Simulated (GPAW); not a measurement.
## SnTe (puckered monolayer (GeS type)): G0W0 on several meshes in GPAW

Aim: the GW shift of SnTe (puckered monolayer (GeS type)) against the k mesh.

Program: GPAW 26.7.0. Level of theory: LDA and many-body steps on it, plane waves. Results are calculated unless marked as measured.

**1. Starting point**

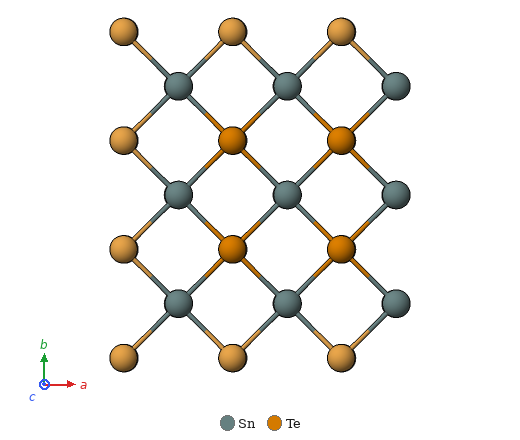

Start, viewed from above; tin teal, tellurium orange. 2×2×1 cells are drawn. Some periodic images of atoms are drawn too.

The cell holds 4 atoms: 2 Sn and 2 Te. Its edges and angles: a = 4.419 Å, b = 4.416 Å, c = 13.800 Å, α = 90.0°, β = 90.0°, γ = 90.0°. Vacuum lies along c.

Coordinates:

```xyz
4
Lattice="4.4192 0.0000 0.0000 0.0000 4.4164 0.0000 0.0000 0.0000 13.8000" Properties=species:S:1:pos:R:3
Sn    0.2363    0.0000    8.2075
Te    2.4150    2.2082    8.4660
Sn    2.4459    2.2082    5.5925
Te    0.2054    0.0000    5.3340
```

The structure was relaxed with LDA. The runs that relaxed it are not among those shown. Spin-orbit coupling is left out unless a step names it.

**2. Empty states on the mesh, 6×6×1 mesh, 447 bands**

This step: GPAW 26.7.0; DFT, LDA, plane waves, PAW.

The sums over transitions need many empty states on a uniform mesh; this step solves for them.

run.py reads:

```python
import json
import numpy as np
from gpaw.mpi import world
from gpaw import GPAW

calc = GPAW('gs.gpw').fixed_density(kpts={'size': (6, 6, 1), 'gamma': True},
    parallel={'domain': 1, 'band': 1},
    txt='nscf.txt')
calc.diagonalize_full_hamiltonian(nbands=447)
calc.write('full.gpw', mode='all')
res = {}
kpts = calc.get_ibz_k_points()
res['kpts'] = kpts
res['eigenvalues'] = [calc.get_eigenvalues(kpt=k) for k in range(len(kpts))]
res['n_electrons'] = calc.get_number_of_electrons()

if world.rank == 0:
    with open('result.json', 'w') as f:
        json.dump(res, f, default=lambda x: x.tolist())
```

Launch:

```
mpirun -n 16 gpaw python run.py
```

Numbers of over 12 decimals in the logs are rounded to 6 here.

Log:

```text
Diagonalizing LCAO Hamiltonian
Converting LCAO to pw mode
convergence criteria:
- Maximum integral of absolute [eigenst]ate change: 4e-08 eV^2 / valence electron
maximum number of iterations: 100

SCF iterations
|iter     |     time |      energy | eigst |  dens |
|iter:   1|  |             | +0.47 |       |
|iter:   2|  |             | -0.89 |       |
|iter:   3|  |             | -2.04 |       |
[...]
|iter:  15|  |             | -6.90 |       |
|iter:  16|  |             | -7.30 |       |
|iter:  17|  |             | -7.70c|       |
SCF steps: 17
  __  _  _
 | _ |_)|_||  |
 |__||  | ||/\| - 26.7.0

Input parameters:
  mode=PW(ecut=450.000000),
  convergence={'density': 1e-06, 'bands': -3},
  gpts=array([24, 24, 70]),
  kpts=MonkhorstPack(size=(6, 6, 1), gamma=True),
  maxiter=100,
  nbands=28,
  occupations=Occupations(name='fermi-dirac', width=0.001, fixmagmom=False),
  parallel={'domain': 1, 'band': 1},
  xc=XC(name='LDA')
Matrix size: 5879x5879
# Writing to full.gpw (mode='all')
  [... matrices ...]

timing:  # [seconds]
  Total: 193.877  # ━━━━━━━━━━━━━━━━━━━━━━━━━━━━━━━━━━━━━━━━━━━━━━━━━━━━━━━━━
```

The job ended after 3.4 min (16 MPI ranks of AMD EPYC 7R43, shared host; peak memory 37 GiB).

This step gave:

| Quantity | Value |
| --- | --- |
| gap | 1.089 eV |
| k of the valence top | 0.3333, 0, 0 |
| k of the conduction bottom | 0.1667, 0.3333, 0 |
| least direct gap | 1.303 eV |
| k points computed | 16 |
| lowest point of the top converged band, above the valence top | 75.2329 eV |

On this mesh the gap is 1.089 eV.

**3. 6×6×1**

Now the one-shot GW correction: screening in the RPA, then the self-energy of the levels asked for.

This step: G0W0 on LDA, plane waves, PAW.

run.py reads:

```python
import json
import numpy as np
from gpaw.mpi import world
from gpaw.response.g0w0 import G0W0

gw = G0W0('full.gpw',
    filename='gw',
    kpts=[0, 6, 8],
    bands=(18, 22),
    ecut=48,
    nbands=203,
    truncation='2D',
    integrate_gamma='sphere',
    q0_correction=True,
    frequencies={'type': 'nonlinear', 'domega0': 0.15, 'omega2': 15.0},
    eta=0.1,
    nblocksmax=True)
gw.calculate()
res = {mode: {k: v for k, v in r.items() if k != 'sigma_eskwn'}
       for mode, r in gw.all_results.items()}

if world.rank == 0:
    with open('result.json', 'w') as f:
        json.dump(res, f, default=lambda x: x.tolist())
```

Launch:

```
mpirun -n 16 gpaw python run.py
```

Log:

```text
Using integrator: PointIntegrator
NonLinearFrequencyDescriptor(from 0.000 to 64.950 eV, 156 points)
Nonperiodic BCs:  [False False  True]
Using integrator: PointIntegrator
NonLinearFrequencyDescriptor(from 0.000 to 64.950 eV, 156 points)
Nonperiodic BCs:  [False False  True]
Applying analytical 2D correction to W:
    Evaluating Gamma point contribution to W on a 17x17x1 grid
  ___  _ _ _
 |   || | | |
 | | || | | |
 |__ ||_____|
 |___|

BZ k-points: Symmetries present (total): 2

  [... matrices ...]
36 k-points: 6 x 6 x 1 Monkhorst-Pack grid + [1/12,1/12,0.000000]
16 k-points in the irreducible part of the Brillouin zone
       k-points in crystal coordinates                weights
   0:     0.00000000    0.00000000    0.00000000          1/36
   1:     0.00000000    0.16666667    0.00000000          2/36
   2:     0.00000000    0.33333333    0.00000000          2/36
   3:     0.00000000    0.50000000    0.00000000          1/36
   4:     0.16666667    0.00000000    0.00000000          2/36
   5:     0.16666667    0.16666667    0.00000000          4/36
   6:     0.16666667    0.33333333    0.00000000          4/36
   7:     0.16666667    0.50000000    0.00000000          2/36
   8:     0.33333333    0.00000000    0.00000000          2/36
   9:     0.33333333    0.16666667    0.00000000          4/36
          ...
  15:     0.50000000    0.50000000    0.00000000          1/36

Distributing spins, k-points and bands (1 x 3 x 4) over 2 processes
Number of blocks: 8

Quasi particle states:
k-points (IBZ indices): [0, 6, 8]
Band range: (18, 22)
  [... matrices ...]
Computational parameters:
Plane wave cut-off: 48 eV
Number of bands: 203
Coulomb cutoff: 2D
Broadening: 0.1 eV

fxc modes: GW
Kernel: RPA
Using full-frequency real axis integration
Summing all q:

Calculating screened Coulomb potential
2D Coulomb truncation
NonLinearFrequencyDescriptor(from 0.000 to 64.950 eV, 156 points)
Removing empty qpoint cache files...

Calculating chi0 body with:
    Ground state adapter containing:
    Number of spins: 1
    Number of kpoints: 36
    Number of irreducible kpoints: 16
    Number of completely occupied states: 20
    Number of partially occupied states: 20
    Occupied states memory: 12.3046875 M / cpu

    Linear response parametrization:
    q_c: [1.3877787807814457e-17, 1.3877787807814457e-17, 0.0]
    Number of frequency points: 156
    Planewave cutoff: 48.0
    Number of bands: 203
    Number of planewaves: 219
    Broadening (eta): 0.1
    comm.size: 16
    kncomm.size: 2
    blockcomm.size: 8

    Memory estimate of potentially large arrays:
        chi0_wGG: 14.270622 M / cpu
Integrating chi0 body.

Symmetries of q_c:
    Direct symmetries (Uq -> q): 2
    Indirect symmetries (TUq -> q): 2
In total 4 allowed symmetries.

  [... matrices ...]
16 groups of equivalent kpoints. 55.555556% reduction.

Integral kind: spectral function
Integrating chi0 head and wings.

Symmetries of q_c:
    Direct symmetries (Uq -> q): 2
    Indirect symmetries (TUq -> q): 2
In total 4 allowed symmetries.

  [... matrices ...]
16 groups of equivalent kpoints. 55.555556% reduction.

Integral kind: spectral function wings

Calculating chi0 body with:
    Ground state adapter containing:
    Number of spins: 1
    Number of kpoints: 36
    Number of irreducible kpoints: 16
    Number of completely occupied states: 20
    Number of partially occupied states: 20
[... the further q-points ...]

Results:
f:      Occupation numbers
eps:     KS-eigenvalues [eV]
vxc:     KS vxc [eV]
exx:     Exact exchange [eV]
sigma:   Self-energies [eV]
dsigma:  Self-energy derivatives
Z:       Renormalization factors
qp:      QP-energies [eV]

k-point 0 (0): (0.000, 0.000, 0.000)                GW
band       f     eps     vxc     exx   sigma  dsigma       Z      qp
                                                                   GW
  18   1.000  -1.628 -13.501 -15.271   1.927  -0.469   0.681  -1.521
  19   1.000  -0.742 -13.440 -14.837   1.494  -0.436   0.696  -0.675
  20   0.000   1.753 -10.353  -6.512  -3.024  -0.433   0.698   2.323
  21   0.000   3.185  -9.342  -5.345  -3.561  -0.398   0.715   3.498

k-point 1 (6): (0.167, 0.333, 0.000)                GW
band       f     eps     vxc     exx   sigma  dsigma       Z      qp
                                                                   GW
  18   1.000  -0.834 -13.157 -13.579   0.732  -0.431   0.699  -0.617
  19   1.000   0.091 -14.503 -14.820   0.749  -0.409   0.710   0.398
[...]
k-point 2 (8): (0.333, 0.000, 0.000)                GW
band       f     eps     vxc     exx   sigma  dsigma       Z      qp
                                                                   GW
[...]
19   1.000   0.307 -14.356 -14.052   0.262  -0.394   0.717   0.713
  20   0.000   1.611 -12.593  -9.145  -2.549  -0.400   0.714   2.253
  21   0.000   1.656 -10.018  -6.231  -2.998  -0.401   0.714   2.220
```

The job ended after 2.6 min (16 MPI ranks; peak memory 6.6 GiB; 40 min of CPU time).

This step gave:

```
G0W0 gap on the points computed              : 1.330 eV
least direct G0W0 gap on the computed points : 1.506 eV
Z at the valence top                         : 0.7172
Z at the conduction bottom                   : 0.7129
starting gap on the mesh                     : 1.089 eV
k of the valence top                         : 0.3333, 0, 0
k of the conduction bottom                   : 0.1667, 0.3333, 0
```

The gap on the mesh goes from 1.09 eV to 1.33 eV, a correction of +0.24 eV.

**4. Empty states on the mesh, 4×4×1 mesh, 213 bands**

This step: DFT, LDA, plane waves, PAW.

run.py reads:

```python
import json
import numpy as np
from gpaw.mpi import world
from gpaw import GPAW

calc = GPAW('gs.gpw').fixed_density(kpts={'size': (4, 4, 1), 'gamma': True},
    nbands=248,
    convergence={'bands': 213},
    txt='nscf.txt')
calc.write('full.gpw', mode='all')
res = {}
kpts = calc.get_ibz_k_points()
res['kpts'] = kpts
res['eigenvalues'] = [calc.get_eigenvalues(kpt=k) for k in range(len(kpts))]
res['n_electrons'] = calc.get_number_of_electrons()

if world.rank == 0:
    with open('result.json', 'w') as f:
        json.dump(res, f, default=lambda x: x.tolist())
```

Launch:

```
mpirun -n 16 gpaw python run.py
```

Log:

```text
Diagonalizing LCAO Hamiltonian
Converting LCAO to pw mode
convergence criteria:
- Maximum integral of absolute [eigenst]ate change: 4e-08 eV^2 / valence electron
maximum number of iterations: 100

SCF iterations
|iter     |     time |      energy | eigst |  dens |
|iter:   1|  |             | +4.13 |       |
|iter:   2|  |             | +2.92 |       |
|iter:   3|  |             | +1.85 |       |
[...]
|iter:  14|  |             | -6.68 |       |
|iter:  15|  |             | -7.17 |       |
|iter:  16|  |             | -7.49c|       |
SCF steps: 16
  __  _  _
 | _ |_)|_||  |
 |__||  | ||/\| - 26.7.0

Input parameters:
  mode=PW(ecut=450.000000),
  convergence={'bands': 213},
  gpts=array([24, 24, 70]),
  kpts=MonkhorstPack(size=(4, 4, 1), gamma=True),
  maxiter=100,
  nbands=248,
  occupations=Occupations(name='fermi-dirac', width=0.001, fixmagmom=False),
  parallel={},
  xc=XC(name='LDA')
# Writing to full.gpw (mode='all')
  [... matrices ...]

timing:  # [seconds]
  Total: 0.296  # ━━━━━━━━━━━━━━━━━━━━━━━━━━━━━━━━━━━━━━━━━━━━━━━━━━━━━━━━━━━
```

Run time: 51 s. Hardware: 16 MPI ranks; peak memory 3.2 GiB; 13 min of CPU time.

This step gave:

- gap: 1.335 eV
- k of the valence top: 0.25, 0.25, 0
- k of the conduction bottom: 0, 0.5, 0
- least direct gap: 1.365 eV
- k points computed: 9
- lowest point of the top converged band, above the valence top: 43.94 eV

On this mesh the gap is 1.335 eV.

**5. 4×4×1**

This step: G0W0 on LDA, plane waves, PAW.

run.py reads:

```python
import json
import numpy as np
from gpaw.mpi import world
from gpaw.response.g0w0 import G0W0

gw = G0W0('full.gpw',
    filename='gw',
    kpts=[0, 2, 4, 6],
    bands=(18, 22),
    ecut=48,
    nbands=203,
    truncation='2D',
    integrate_gamma='sphere',
    q0_correction=True,
    frequencies={'type': 'nonlinear', 'domega0': 0.15, 'omega2': 15.0},
    eta=0.1,
    nblocksmax=True)
gw.calculate()
res = {mode: {k: v for k, v in r.items() if k != 'sigma_eskwn'}
       for mode, r in gw.all_results.items()}

if world.rank == 0:
    with open('result.json', 'w') as f:
        json.dump(res, f, default=lambda x: x.tolist())
```

Launch:

```
mpirun -n 16 gpaw python run.py
```

Log:

```text
Using integrator: PointIntegrator
NonLinearFrequencyDescriptor(from 0.000 to 64.950 eV, 156 points)
Nonperiodic BCs:  [False False  True]
Using integrator: PointIntegrator
NonLinearFrequencyDescriptor(from 0.000 to 64.950 eV, 156 points)
Nonperiodic BCs:  [False False  True]
Applying analytical 2D correction to W:
    Evaluating Gamma point contribution to W on a 25x25x1 grid
  ___  _ _ _
 |   || | | |
 | | || | | |
 |__ ||_____|
 |___|

BZ k-points: Symmetries present (total): 2

  [... matrices ...]
16 k-points: 4 x 4 x 1 Monkhorst-Pack grid + [1/8,1/8,0.000000]
9 k-points in the irreducible part of the Brillouin zone
       k-points in crystal coordinates                weights
   0:     0.00000000    0.00000000    0.00000000          1/16
   1:     0.00000000    0.25000000    0.00000000          2/16
   2:     0.00000000    0.50000000    0.00000000          1/16
[...]
7:     0.50000000    0.25000000    0.00000000          2/16
   8:     0.50000000    0.50000000    0.00000000          1/16

Distributing spins, k-points and bands (1 x 4 x 4) over 2 processes
Number of blocks: 8

Quasi particle states:
k-points (IBZ indices): [0, 2, 4, 6]
Band range: (18, 22)
  [... matrices ...]
Computational parameters:
Plane wave cut-off: 48 eV
Number of bands: 203
Coulomb cutoff: 2D
Broadening: 0.1 eV

fxc modes: GW
Kernel: RPA
Using full-frequency real axis integration
Summing all q:

Calculating screened Coulomb potential
2D Coulomb truncation
NonLinearFrequencyDescriptor(from 0.000 to 64.950 eV, 156 points)
Removing empty qpoint cache files...

Calculating chi0 body with:
    Ground state adapter containing:
    Number of spins: 1
    Number of kpoints: 16
    Number of irreducible kpoints: 9
    Number of completely occupied states: 20
[...]
In total 4 allowed symmetries.

  [... matrices ...]
9 groups of equivalent kpoints. 43.75% reduction.

Integral kind: spectral function
Integrating chi0 head and wings.

Symmetries of q_c:
    Direct symmetries (Uq -> q): 2
    Indirect symmetries (TUq -> q): 2
In total 4 allowed symmetries.

  [... matrices ...]
9 groups of equivalent kpoints. 43.75% reduction.

Integral kind: spectral function wings

Calculating chi0 body with:
    Ground state adapter containing:
    Number of spins: 1
    Number of kpoints: 16
    Number of irreducible kpoints: 9
    Number of completely occupied states: 20
    Number of partially occupied states: 20
    Occupied states memory: 12.3046875 M / cpu

[... the further q-points ...]

Results:
f:      Occupation numbers
eps:     KS-eigenvalues [eV]
vxc:     KS vxc [eV]
exx:     Exact exchange [eV]
sigma:   Self-energies [eV]
dsigma:  Self-energy derivatives
Z:       Renormalization factors
qp:      QP-energies [eV]

k-point 0 (0): (0.000, 0.000, 0.000)                GW
band       f     eps     vxc     exx   sigma  dsigma       Z      qp
                                                                   GW
  18   1.000  -1.628 -13.501 -15.253   1.864  -0.480   0.676  -1.552
  19   1.000  -0.742 -13.440 -14.826   1.441  -0.455   0.687  -0.705
  20   0.000   1.753 -10.353  -6.510  -2.997  -0.438   0.696   2.342
[...]
k-point 1 (2): (0.000, 0.500, 0.000)                GW
band       f     eps     vxc     exx   sigma  dsigma       Z      qp
                                                                   GW
[...]
k-point 2 (4): (0.250, 0.250, 0.000)                GW
band       f     eps     vxc     exx   sigma  dsigma       Z      qp
                                                                   GW
[...]
k-point 3 (6): (0.500, 0.000, 0.000)                GW
band       f     eps     vxc     exx   sigma  dsigma       Z      qp
                                                                   GW
[...]
20   0.000   1.450 -12.549  -9.130  -2.541  -0.416   0.706   2.069
  21   0.000   1.450 -12.549  -9.130  -2.541  -0.416   0.706   2.070
```

It took 59 s on 16 MPI ranks; peak memory 6.4 GiB; 15 min of CPU time.

This step gave:

- G0W0 gap on the mesh: 1.651 eV
- least direct G0W0 gap on the computed points: 1.689 eV
- Z at the valence top: 0.7054
- Z at the conduction bottom: 0.7065
- starting gap on the mesh: 1.335 eV
- k of the valence top: 0.25, 0.25, 0
- k of the conduction bottom: 0, 0.5, 0

Against G0W0 in GPAW (6×6×1 mesh, 203 bands, screening to 48 eV, full frequency, Hilbert transform), the gap moves by +0.321 eV.

**6. Side by side**

Times are wall times on 16 MPI ranks of AMD EPYC 7R43, shared host, good to a factor of about two.

| run | mesh | bands | screening cutoff (eV) | DFT gap (eV) | gap on the mesh (eV) | direct (eV) | time |
| --- | --- | --- | --- | --- | --- | --- | --- |
| 6×6×1 | 6×6×1 | 203 | 48 | 1.089 | 1.330 | 1.506 | 2.6 min |
| 4×4×1 | 4×4×1 | 203 | 48 | 1.335 | 1.651 | 1.689 | 59 s |

**7. Summary of results**

```yaml
6x6x1: 1.330 eV
4x4x1: 1.651 eV
known_limits: not at the basis limit; no spin-orbit coupling
```

What this shows: 4×4×1: +0.321 eV against 6×6×1, +0.246 eV of it in the start. Bands and cutoff are finite, so the gap is not at the basis limit. The miss can reach some tenths of an eV and take either sign; the mesh is an error of its own. These stock PAW sets were not made for GW; the filled d or f shell of Te lies in the frozen core, which bears on start and correction. A denser mesh or path gives a starting gap of 0.64 eV: the GW mesh misses a band edge, so its gaps are not the fundamental one. The many-body steps are scalar-relativistic: spin-orbit coupling is not in them.

[Paths, hosts, dates, memory and timing lines, banners, echoed tables and standing remarks are left out of the program output.]

[Logs are printed without paths, hosts, clocks, repeated set-up lines and the standing remarks that a program may print on its own settings, such as how far it seeks lower states.]

[Runs of the session that timed out or met a known fault of the program may be left out.]

[Hosts, paths, dates, database ids (printed as entryN), source tags and the programs' standing remarks are cut or masked in the printed files.]
